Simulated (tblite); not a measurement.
# C9H14Si: the cost of one run

The runs use tblite 0.8.0 and PySCF 2.14.0, with density-fitted response routines of our own; the level of theory stands in each step. All values are computed, except where a source is named. Atoms count from 0, in the outputs and in this text.

### Step 1. The starting structure

24 atoms, charge 0, multiplicity 1; geometry from: force field or distance geometry start.

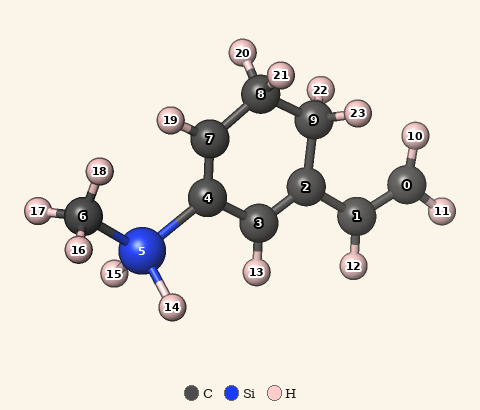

The starting geometry (carbon dark grey, silicon blue, hydrogen pink), atoms numbered; sticks join atoms by distance.

### Step 2. Optimising the geometry with GFN2-xTB

What the job is given:

```
{"job": {"kind": "relax", "xc": "GFN2-xTB", "basis": "xTB"}, "charge": 0, "multiplicity": 1}
C     -3.904300     0.712800     0.137600
C     -2.704400     1.185200    -0.131000
C     -1.484000     0.343700     0.009500
C     -0.350100     0.929500    -0.287900
C      0.891600     0.171500    -0.173300
Si     2.457400     1.040700    -0.598800
C      3.979600     0.051800    -0.273000
C      0.829400    -1.073300     0.203000
C     -0.396400    -1.819300     0.542000
C     -1.674500    -1.053800     0.445100
H     -4.114600    -0.297500     0.457700
H     -4.744300     1.426300     0.010500
H     -2.614200     2.232000    -0.432800
H     -0.291100     1.967500    -0.598900
H      2.445700     2.294400     0.217300
H      2.367300     1.497500    -1.997200
H      4.644400     0.684900     0.392400
H      4.470100    -0.181800    -1.249800
H      3.766600    -0.860300     0.324600
H      1.772900    -1.630200     0.275300
H     -0.523700    -2.720400    -0.110600
H     -0.318200    -2.199900     1.587500
H     -2.364400    -1.607400    -0.200500
H     -2.152700    -1.074000     1.458800
```

Command:

```bash
> OMP_NUM_THREADS=1 python probes_run.py task.json out
```

One launch serves the whole session: the jobs run in the order shown.

Q: Estimate the wall time of this first job on 1 thread of Arm Neoverse V2, shared host.

About 1.4 s.
